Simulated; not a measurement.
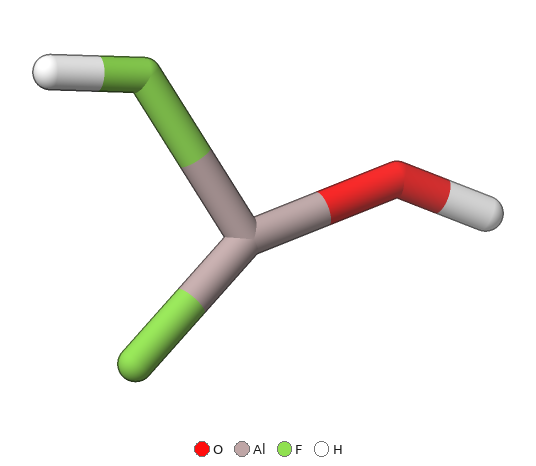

The species has charge +1 and is a spin singlet. The computed structure is the end point of a PBE0-D4/def2-TZVP optimisation. No frequency run is at hand to confirm it as a minimum. Properties computed with RKS PBE0-D4/def2-TZVPP.

Estimate the HOMO–LUMO gap.

Answer. 8.19 eV.

Estimate the HOMO energy (Kohn–Sham orbital).

Answer. −15.54 eV.

Time and hardware: the PBE0-D4/def2-TZVPP run behind this (6 atoms in its input) needed 1.8 s (wall time) on 2 threads of Arm Neoverse V1. The host was shared, and the program was a development build.
